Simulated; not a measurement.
# Br replacing H on Si(111): surface dipole against coverage (PBE)

Each Br that replaces an H shifts the vacuum level above Si(111). What is the shift at the coverage left out?

All values are computed: unnamed code, PBE, plane waves, scalar-relativistic unless marked; slabs or sheets with vacuum, the vacuum level from the planar mean of the electrostatic potential. 2×2 cells, hydrogen on the lower face and on the other top atoms.

| groups in the cell | upper less lower face (eV) | shift a group (eV) |
| --- | --- | --- |
| 1 | +0.48 | +0.48 |
| 2 | ? | ? |
| 3 | +0.77 | +0.26 |
| 4 | +0.80 | +0.20 |

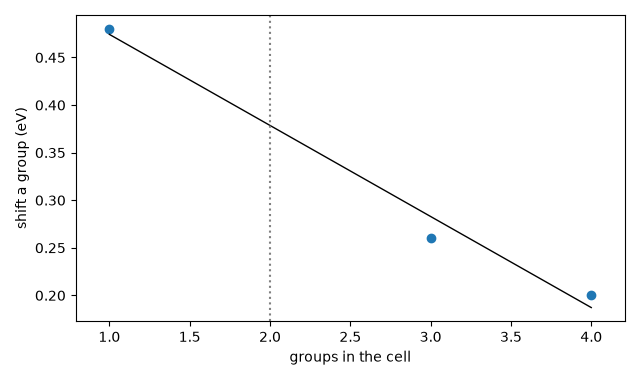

The shown rows (points), the fit (line) and the place of the withheld row (dotted).

**Fit.** A least-squares line through the shown values, as rounded, is shift a group = 0.57 − 0.0957 × groups; it misses them by 0.02 eV at most. The fit misses the rows by 0.01 eV on average, and their plain mean by 0.11 eV, so the fit does better. A shift a group that shrinks with coverage is depolarisation: each dipole feels the opposing field of its neighbours.

**The withheld row.** The prediction is 0.57 − 0.0957 × (2) = 0.38 eV. The run gave upper less lower face +0.67 eV, shift a group +0.34 eV. The miss in shift a group is -0.04 eV, a little over the scatter of the fitted rows. The mean of the shown rows would have missed by +0.03 eV.

One arrangement a coverage.

Measured cost of this study's runs, whether or not they are used above (PBE, 32 atoms, k-mesh 3×3×1, cutoff 420 eV), on shared hosts:

| run | formula | hardware | wall time |
| --- | --- | --- | --- |
| relaxation of atoms | Si24H7Br | 4 threads of Intel Xeon at 2.80GHz (Skylake/Cascade Lake) | 30 s |
| SCF, states at listed k-points, fields at the nuclei and DOS | Si24H7Br | 4 threads of Intel Xeon at 2.80GHz (Skylake/Cascade Lake) | 2.8 min |
| relaxation of atoms | Si12H3Br | 4 threads of Arm Neoverse V1 | 50 s |
| SCF, states at listed k-points and DOS | Si12H3Br | 4 threads of Arm Neoverse V1 | 4.7 min |
| relaxation of atoms | Si24H5Br3 | 4 threads of Arm Neoverse V2 | 33 s |
| SCF, states at listed k-points and DOS | Si24H5Br3 | 4 threads of Arm Neoverse V2 | 4.6 min |
| relaxation of atoms | Si6HBr | 4 threads of Intel Xeon at 2.80GHz (Skylake/Cascade Lake) | 21 s |
| SCF, states at listed k-points, fields at the nuclei and DOS | Si6HBr | 4 threads of Intel Xeon at 2.80GHz (Skylake/Cascade Lake) | 2.8 min |
